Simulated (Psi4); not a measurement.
# Run report: CCuO, property calculation

The run: property calculation of CCuO (Cu(CO)), multiplicity 2, SMILES [O+]#[C-]->[Cu]. Method and program: wB97X/def2-TZVPD, UKS, dispersion D3(0) (Psi4 1.11).

The geometry comes from this level: GFN2-xTB.

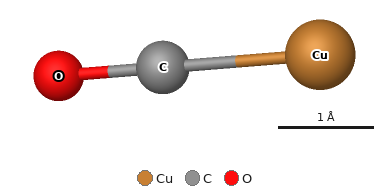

**Figure 1.** The input geometry (ball-and-stick view, seen at a tilt). Sticks mark near contacts. Bond lengths as drawn: C–Cu 1.81 Å and C–O 1.20 Å.

## Input file (ccuo.in)
```
memory 1.6 GB

molecule {
  0 2
  Cu    -0.015250     0.020630    -1.608240
  C      0.002160    -0.002740     0.204610
  O      0.013100    -0.017890     1.403630
  units angstrom
}

set {
  basis             def2-TZVPD
  reference         uks
  scf_type          pk
  dft_radial_scheme em
  diis_max_vecs     8
}

energy_value, wavefunction = energy('wb97x-d3', return_wfn=True)
oeprop(wavefunction, 'ESP_AT_NUCLEI', 'DIPOLE', 'QUADRUPOLE', 'MBIS_CHARGES', 'MAYER_INDICES', title='WB97X-D3')
```

Hardware: 1 thread of Intel Xeon (Sapphire Rapids), 64 GiB of memory available, shared host.

Run as:
```bash
psi4 -i ccuo.in -o ccuo.out -n 1
```

## Log
```
Psi4 1.11 release

   => Loading Basis Set <=

    Name: DEF2-TZVPD
    Role: ORBITAL
    Keyword: BASIS

   => WB97X-D3: Empirical Dispersion <=

        s6 =       1.000000
        s8 =       1.000000
       sr6 =       1.281000
    alpha6 =      14.000000
       sr8 =       1.094000

         ---------------------------------------------------------
                                   SCF
                              UKS Reference
                        1 Threads,   1525 MiB Core
         ---------------------------------------------------------

  ==> Geometry <==

    Molecular point group: cs
    Full point group: Cs

    Geometry (in Angstrom), charge = 0, multiplicity = 2:

       Center              X                  Y                   Z               Mass
    ------------   -----------------  -----------------  -----------------  -----------------
         CU           0.011070050180    -0.769104417083     0.000000000000    62.929597720000
         C           -0.015293953561     1.043788113324     0.000000000000    12.000000000000
         O           -0.032079343593     2.242836242959     0.000000000000    15.994914619570

  Running in cs symmetry.

  Rotational constants: A = 11887048.27343  B =      0.12890  C =      0.12890 [cm^-1]
  Rotational constants: A = 356364742025.50574  B =   3864.20983  C =   3864.20978 [MHz]
  Nuclear repulsion =  112.723078028422734

  Charge       = 0
  Multiplicity = 2
  Electrons    = 43
  Nalpha       = 22
  Nbeta        = 21

  ==> Algorithm <==

  SCF Algorithm Type is PK.
  DIIS enabled.
  MOM disabled.
  Fractional occupation disabled.
  Guess Type is SAD.
  Energy threshold   = 1.00e-06
  Density threshold  = 1.00e-06
  Integral threshold = 1.00e-12

  ==> Primary Basis <==

  Basis Set: DEF2-TZVPD
    Blend: DEF2-TZVPD
    Number of shells: 43
    Number of basis functions: 125
    Number of Cartesian functions: 144
    Spherical Harmonics?: true
    Max angular momentum: 3

  ==> DFT Potential <==

   => LibXC <=

    Version 7.1.2

   => Composite Functional: WB97X-D3 <=

    wB97X-D3 Hyb-GGA Exchange-Correlation Functional

    Deriv               =              1
    GGA                 =           TRUE
    Meta                =          FALSE

    Exchange Hybrid     =           TRUE
    MP2 Hybrid          =          FALSE

   => Exchange-Correlation Functionals <=

    1.0000   wB97X-D3 range-separated functional

   => Exact (HF) Exchange <=

    0.8043            HF,LR [omega = 0.2500]
    0.1957               HF

   => LibXC Density Thresholds  <==

    XC_HYB_GGA_XC_WB97X_D3:  1.00E-14

   => Molecular Quadrature <=

    Radial Scheme          =             EM
    Pruning Scheme         =           NONE
    Nuclear Scheme         =       TREUTLER

    Blocking Scheme        =         OCTREE
    BS radius alpha        =              1
    Pruning alpha          =              1
    Radial Points          =             75
    Spherical Points       =            302
    Total Points           =          55089
    Total Blocks           =            488
    Max Points             =            253
    Max Functions          =            123
    Weights Tolerance      =       1.00E-15

  ==> Integral Setup <==

  Using in-core PK algorithm.
   Calculation information:
      Number of atoms:                   3
      Number of AO shells:              43
      Number of primitives:             82
      Number of atomic orbitals:       144
      Number of basis functions:       125

      Integral cutoff                 1.00e-12
      Number of threads:                 1

  Performing in-core PK
  Using 93035250 doubles for integral storage.
  We computed 405964 shell quartets total.
  Whereas there are 447931 unique shell quartets.

  Computing range-separated integrals for PK
  We computed 405964 wK shell quartets total.
  Whereas there are 447931 wK unique shell quartets.

  ==> DiskJK: Disk-Based J/K Matrices <==

    J tasked:                  Yes
    K tasked:                  Yes
    wK tasked:                 Yes
    Omega:               2.500E-01
    Memory [MiB]:             1029
    Schwarz Cutoff:          1E-12

  Cached 50.0% of DFT collocation blocks in 0.084 [GiB].

  Minimum eigenvalue in the overlap matrix is 1.2979806435E-04.
  Reciprocal condition number of the overlap matrix is 1.9133492177E-05.
    Using symmetric orthogonalization.

  ==> Pre-Iterations <==

  SCF Guess: Superposition of Atomic Densities via on-the-fly atomic UHF (no occupation information).

   -------------------------
    Irrep   Nso     Nmo
   -------------------------
     A'        84      84
     A"        41      41
   -------------------------
    Total     125     125
   -------------------------

  ==> Iterations <==

                        Total Energy        Delta E     RMS |[F,P]|

   @UKS iter SAD: -1750.63999009099120   -1.75064e+03   0.00000e+00
   @UKS iter   1: -1750.57644801668403    6.35421e-02   4.61465e-02 DIIS/ADIIS
   @UKS iter   2: -1709.04245399243632    4.15340e+01   9.61487e-02 DIIS/ADIIS
   @UKS iter   3: -1752.31936234848854   -4.32769e+01   3.61161e-02 DIIS/ADIIS
   @UKS iter   4: -1753.78738942700215   -1.46803e+00   4.84296e-03 DIIS/ADIIS
   @UKS iter   5: -1753.78959356406858   -2.20414e-03   4.84953e-03 DIIS/ADIIS
   @UKS iter   6: -1753.85349958080178   -6.39060e-02   7.01328e-04 DIIS/ADIIS
   @UKS iter   7: -1753.85459602902984   -1.09645e-03   2.10227e-04 DIIS/ADIIS
   @UKS iter   8: -1753.85484155124777   -2.45522e-04   8.51590e-05 DIIS
   @UKS iter   9: -1753.85488910783715   -4.75566e-05   1.42778e-05 DIIS
   @UKS iter  10: -1753.85489443629763   -5.32846e-06   9.61670e-06 DIIS
   @UKS iter  11: -1753.85489591644387   -1.48015e-06   3.50092e-06 DIIS
   @UKS iter  12: -1753.85489613550726   -2.19063e-07   1.56269e-06 DIIS
   @UKS iter  13: -1753.85489615656775   -2.10605e-08   3.73934e-07 DIIS
  Energy and wave function converged.

  ==> Post-Iterations <==

   Electrons on quadrature grid:
      Nalpha   =   21.9999998772 ; deviation = -1.228e-07
      Nbeta    =   20.9999998425 ; deviation = -1.575e-07
      Ntotal   =   42.9999997197 ; deviation = -2.803e-07

   @Spin Contamination Metric:   1.381349431E-03
   @S^2 Expected:                7.500000000E-01
   @S^2 Observed:                7.513813494E-01
   @S   Expected:                5.000000000E-01
   @S   Observed:                5.000000000E-01

    Orbital Energies [Eh]
    ---------------------

    Alpha Occupied:

       1Ap  -323.130048     2Ap   -38.964216     3Ap   -34.158884
       1App  -34.154079     4Ap   -34.154079     5Ap   -19.371747
       6Ap   -10.465478     7Ap    -4.453073     8Ap    -2.948606
       2App   -2.939135     9Ap    -2.939135    10Ap    -1.273818
      11Ap    -0.729940    12Ap    -0.610233    13Ap    -0.590428
       3App   -0.590428    14Ap    -0.424296     4App   -0.424296
       5App   -0.421299    15Ap    -0.421298    16Ap    -0.405680
      17Ap    -0.226657

    Alpha Virtual:

      18Ap    -0.026750     6App   -0.026750    19Ap     0.063474
       7App    0.066017    20Ap     0.066017    21Ap     0.092025
      22Ap     0.121142     8App    0.121142    23Ap     0.129031
      24Ap     0.201149    25Ap     0.202060     9App    0.202060
      10App    0.224341    26Ap     0.224342    27Ap     0.240853
      28Ap     0.259502    11App    0.313753    29Ap     0.313755
      12App    0.314581    30Ap     0.314581    31Ap     0.360855
      32Ap     0.388153    13App    0.388153    33Ap     0.468083
      34Ap     0.483290    14App    0.517404    35Ap     0.517404
      15App    0.556810    36Ap     0.556812    37Ap     0.586642
      16App    0.597238    38Ap     0.597238    39Ap     0.736864
      40Ap     0.786567    41Ap     0.840932    17App    0.840935
      42Ap     0.883583    18App    0.883584    43Ap     0.886560
      19App    0.976751    44Ap     0.976751    45Ap     1.001164
      20App    1.001165    46Ap     1.157601    47Ap     1.250143
      21App    1.250143    48Ap     1.297651    49Ap     1.517408
      50Ap     1.623046    22App    1.623046    51Ap     1.776949
      23App    1.776949    52Ap     1.804497    53Ap     2.003658
      24App    2.121815    54Ap     2.121815    55Ap     2.363442
      25App    2.419623    56Ap     2.419623    57Ap     2.583298
      58Ap     2.679488    26App    2.679488    27App    2.837867
      59Ap     2.837879    28App    2.880998    60Ap     2.880998
      61Ap     3.080590    29App    3.080644    62Ap     3.113107
      63Ap     3.205083    30App    3.205083    64Ap     3.303259
      65Ap     3.384915    31App    3.507233    66Ap     3.507233
      67Ap     3.745157    32App    3.745158    68Ap     3.761571
      33App    3.913791    69Ap     3.913792    70Ap     4.445280
      71Ap     4.657860    34App    5.145845    72Ap     5.145845
      35App    5.475038    73Ap     5.475042    36App    5.848908
      74Ap     5.848908    75Ap     5.849184    37App    5.849184
      76Ap     5.849459    38App    5.849461    77Ap     6.072455
      39App    6.208136    78Ap     6.208137    79Ap     6.426747
      40App    6.426749    80Ap     6.551290    41App    6.823249
      81Ap     6.823249    82Ap     7.161528    83Ap    22.564775
      84Ap    43.856460

    Beta Occupied:

       1Ap  -323.129014     2Ap   -38.962207     3Ap   -34.155921
       1App  -34.153103     4Ap   -34.153103     5Ap   -19.371797
       6Ap   -10.463773     7Ap    -4.448704     8Ap    -2.944453
       2App   -2.935303     9Ap    -2.935303    10Ap    -1.273162
      11Ap    -0.726547    12Ap    -0.603013     3App   -0.590186
      13Ap    -0.590186     4App   -0.420774    14Ap    -0.420774
       5App   -0.417812    15Ap    -0.417811    16Ap    -0.398104

    Beta Virtual:

       6App   -0.020100    17Ap    -0.020100    18Ap     0.023684
      19Ap     0.067324     7App    0.098190    20Ap     0.098190
      21Ap     0.125735    22Ap     0.141098     8App    0.141098
      23Ap     0.203660     9App    0.229892    24Ap     0.229892
      25Ap     0.235966    10App    0.235966    26Ap     0.246813
      27Ap     0.267736    28Ap     0.311874    29Ap     0.334870
      11App    0.334870    12App    0.354080    30Ap     0.354080
      31Ap     0.365146    13App    0.399695    32Ap     0.399695
      33Ap     0.479489    34Ap     0.525788    35Ap     0.537719
      14App    0.537719    15App    0.561666    36Ap     0.561666
      37Ap     0.603228    16App    0.609912    38Ap     0.609913
      39Ap     0.745129    40Ap     0.802787    41Ap     0.843829
      17App    0.843830    42Ap     0.887459    18App    0.890246
      43Ap     0.890247    19App    0.983142    44Ap     0.983142
      45Ap     1.011912    20App    1.011912    46Ap     1.163263
      47Ap     1.259854    21App    1.259854    48Ap     1.314641
      49Ap     1.524973    22App    1.626351    50Ap     1.626351
      51Ap     1.776889    23App    1.776889    52Ap     1.813024
      53Ap     2.004753    24App    2.122635    54Ap     2.122635
      55Ap     2.364395    25App    2.424266    56Ap     2.424266
      57Ap     2.594855    58Ap     2.683593    26App    2.683593
      27App    2.839417    59Ap     2.839430    28App    2.881279
      60Ap     2.881279    61Ap     3.087127    29App    3.087181
      62Ap     3.119732    63Ap     3.209607    30App    3.209607
      64Ap     3.304168    65Ap     3.387179    31App    3.509823
      66Ap     3.509823    67Ap     3.748404    32App    3.748404
      68Ap     3.767971    33App    3.917312    69Ap     3.917312
      70Ap     4.446344    71Ap     4.662118    34App    5.144770
      72Ap     5.144770    35App    5.474902    73Ap     5.474907
      36App    5.850086    74Ap     5.850086    75Ap     5.850715
      37App    5.850716    38App    5.851772    76Ap     5.851773
      77Ap     6.076186    39App    6.209335    78Ap     6.209336
      79Ap     6.425596    40App    6.425598    80Ap     6.553110
      41App    6.823141    81Ap     6.823141    82Ap     7.161934
      83Ap    22.567457    84Ap    43.856410

    Final Occupation by Irrep:
             Ap   App
    DOCC [    16,    5 ]
    SOCC [     1,    0 ]
    NA   [    17,    5 ]
    NB   [    16,    5 ]

  @UKS Final Energy: -1753.85489615656775

   => Energetics <=

    Nuclear Repulsion Energy =            112.7230780284227336
    One-Electron Energy =               -2664.2316104856827224
    Two-Electron Energy =                 858.5496217426247085
    DFT Exchange-Correlation Energy =     -60.8959109002790910
    Empirical Dispersion Energy =          -0.0000745416533776
    VV10 Nonlocal Energy =                  0.0000000000000000
    Total Energy =                      -1753.8548961565677473

  UHF NO Occupations:
  HONO-2 :   16 Ap 1.9997990
  HONO-1 :    5App 1.9997990
  HONO-0 :   17 Ap 1.0000000
  LUNO+0 :    6App 0.0002010
  LUNO+1 :   18 Ap 0.0002010
  LUNO+2 :   19 Ap 0.0001179
  LUNO+3 :   20 Ap 0.0001060

Computation Completed

Properties will be evaluated at   0.000000,   0.000000,   0.000000 [a0]

Properties computed using the SCF density matrix

 Multipole Moments:

 ------------------------------------------------------------------------------------
     Multipole            Electronic (a.u.)      Nuclear  (a.u.)        Total (a.u.)
 ------------------------------------------------------------------------------------

 L = 1.  Multiply by 2.5417464519 to convert [e a0] to [Debye]
 Dipole X            :          0.0381188           -0.0517162           -0.0135974
 Dipole Y            :         -2.7192379            3.5931074            0.8738694
 Dipole Z            :          0.0000000            0.0000000            0.0000000
 Magnitude           :                                                    0.8739752

 ------------------------------------------------------------------------------------

	total time  =         21 seconds =       0.35 minutes

Properties will be evaluated at   0.000000,   0.000000,   0.000000 [a0]

Properties computed using the WB97X-D3 density matrix

 Electrostatic potentials at the nuclear coordinates:
 ---------------------------------------------
   Center     Electrostatic Potential (a.u.)
 ---------------------------------------------
    1 CU           -135.314875355678
    2  C           -14.615184462603
    3  O           -22.233071650474
 ---------------------------------------------

 Multipole Moments:

 ------------------------------------------------------------------------------------
     Multipole            Electronic (a.u.)      Nuclear  (a.u.)        Total (a.u.)
 ------------------------------------------------------------------------------------

 L = 1.  Multiply by 2.5417464519 to convert [e a0] to [Debye]
 Dipole X            :          0.0381188           -0.0517162           -0.0135974
 Dipole Y            :         -2.7192379            3.5931074            0.8738694
 Dipole Z            :          0.0000000            0.0000000            0.0000000
 Magnitude           :                                                    0.8739752

 L = 2.  Multiply by 1.3450342976 to convert [e a0^2] to [Debye ang]
 Quadrupole XX       :        -18.4953153            0.0471021          -18.4482131
 Quadrupole XY       :          3.3502984           -3.2792314            0.0710670
 Quadrupole XZ       :          0.0000000            0.0000000            0.0000000
 Quadrupole YY       :       -251.5568118          228.3110432          -23.2457687
 Quadrupole YZ       :          0.0000000            0.0000000            0.0000000
 Quadrupole ZZ       :        -18.4471595            0.0000000          -18.4471595
 Traceless XX        :         77.6711136          -76.0722796            1.5988340
 Traceless YY        :       -155.3903830          152.1916614           -3.1987216
 Traceless ZZ        :         77.7192694          -76.1193818            1.5998876

 ------------------------------------------------------------------------------------
  ==> Computing MBIS Charges <==

  Electron Count from Grid (Expected Number): 42.99999 (43.00000)
  Difference: -0.00001

  MBIS Charges: (a.u.)
   Center  Symbol  Z      Pop.       Charge
      1      CU   29   29.199811   -0.199811
      2       C    6    5.589465    0.410535
      3       O    8    8.210718   -0.210718

  MBIS Dipoles: [e a0]
   Center  Symbol  Z        X           Y           Z
      1      CU   29   -0.006448    0.384914   -0.000000
      2       C    6   -0.002381    0.173928    0.000000
      3       O    8   -0.001498    0.107950    0.000000

  MBIS Quadrupoles: [e a0^2]
   Center  Symbol  Z      XX        XY        XZ        YY        YZ        ZZ
      1      CU   29   -11.2224    0.0299   -0.0000   -13.2130    0.0000   -11.2219
      2       C    6   -3.4394    0.0076   -0.0000   -3.9782   -0.0000   -3.4393
      3       O    8   -3.7860    0.0019   -0.0000   -3.9269   -0.0000   -3.7859

  MBIS Octupoles: [e a0^3]
   Center  Symbol  Z      XXX       XXY       XXZ       XYY       XYZ       XZZ       YYY       YYZ       YZZ       ZZZ
      1      CU   29   -0.1316    2.7856   -0.0000   -0.0295   -0.0000   -0.0439    7.3804   -0.0000    2.7858   -0.0000
      2       C    6   -0.0047    0.1075    0.0000   -0.0006    0.0000   -0.0016    0.2463    0.0000    0.1075    0.0000
      3       O    8   -0.0012    0.0314    0.0000   -0.0020   -0.0000   -0.0004    0.2098   -0.0000    0.0313   -0.0000

  MBIS Radial Moments:
   Center  Symbol  Z      [a0^2]      [a0^3]      [a0^4]
      1      CU   29   35.657270   99.880474   404.505804
      2       C    6   10.856865   24.717924   67.453603
      3       O    8   11.498837   21.356295   47.771968

  MBIS Valence Widths: [a0]
   Center  Symbol  Z     Width
      1      CU   29    0.764283
      2       C    6    0.483960
      3       O    8    0.383459

  MBIS Valence Charges: (a.u.)
   Center  Symbol  Z     Charge
      1      CU   29   -3.185664
      2       C    6   -3.944014
      3       O    8   -6.607461

  Mayer Bond Indices:

  Total Bond Index:
  Irrep: 1 Size: 3 x 3

                 1                   2                   3

    1     0.00000000000000     0.62898126380470     0.05516577236541
    2     0.62898126380470     0.00000000000000     2.01291274859871
    3     0.05516577236541     2.01291274859871     0.00000000000000

  Alpha Contribution:
  Irrep: 1 Size: 3 x 3

                 1                   2                   3

    1     0.00000000000000     0.14493212947204     0.02837222502945
    2     0.14493212947204     0.00000000000000     1.01093572466346
    3     0.02837222502945     1.01093572466346     0.00000000000000

  Beta Contribution:
  Irrep: 1 Size: 3 x 3

                 1                   2                   3

    1     0.00000000000000     0.48404913433267     0.02679354733596
    2     0.48404913433267     0.00000000000000     1.00197702393525
    3     0.02679354733596     1.00197702393525     0.00000000000000

  Atomic Valences:

 #  #
 Irrep: 1
      1:    0.684147036170112
      2:    2.641894012403414
      3:    2.068078520964118

    Psi4 run time: 0:00:23.80
```

## Results in brief

```tsv
quantity	value
outcome	converged
total energy	−1753.854896 hartree
dispersion energy	−0.000075 hartree
basis functions	125
⟨S²⟩	0.751
dipole moment	2.22 D
wall time	26 s
peak memory	1 GiB
```

## Remarks

Settings chosen away from the usual ones: dft_radial_scheme set to em; diis_max_vecs set to 8.
